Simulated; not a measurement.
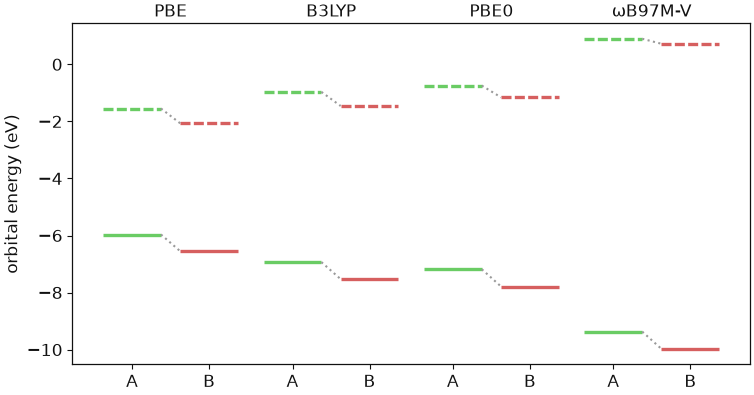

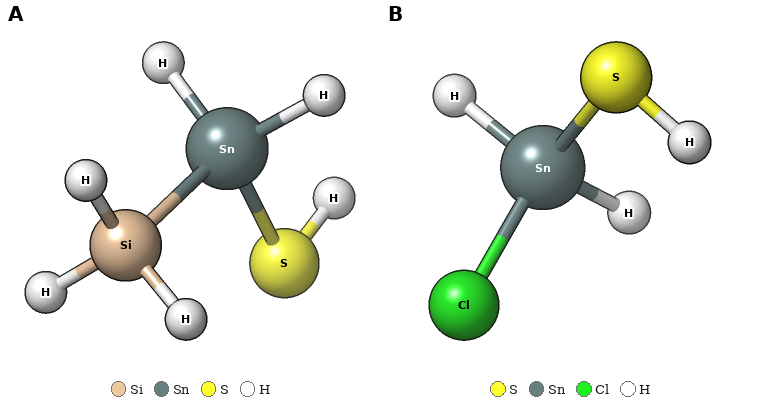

One change: A, SnSiH₆S (SMILES [SiH3][SnH2][SH]), becomes B, SnH₃SCl (SMILES [SH][SnH2][Cl]). SiH₃ on Sn is replaced by Cl. HOMO (solid) and LUMO (dashed) computed in def2-TZVPP at PBE0-D4/def2-TZVP geometries, both minima by their frequencies, gas phase. Empty levels above zero depend strongly on the basis.

Q: What does the change do to HOMO and LUMO?

A: PBE: the HOMO falls by 0.59 eV, the LUMO falls by 0.52 eV, and the separation goes from 4.42 to 4.48 eV. B3LYP: the HOMO falls by 0.60 eV, the LUMO falls by 0.49 eV, and the separation goes from 5.97 to 6.07 eV. PBE0: the HOMO falls by 0.61 eV, the LUMO falls by 0.41 eV, and the separation goes from 6.44 to 6.63 eV. ωB97M-V: the HOMO falls by 0.61 eV, the LUMO falls by 0.18 eV, and the separation goes from 10.27 to 10.70 eV.

Q: Do the functionals agree on the effect?

A: They agree on the direction for both levels; the HOMO shift lies between −0.61 and −0.59 eV and the LUMO shift between −0.52 and −0.18 eV, while the separations themselves differ by up to 6.2 eV between functionals.

Known limits of this run: core potentials past krypton; spin-orbit coupling is left out, and with Sn it can shift these values.
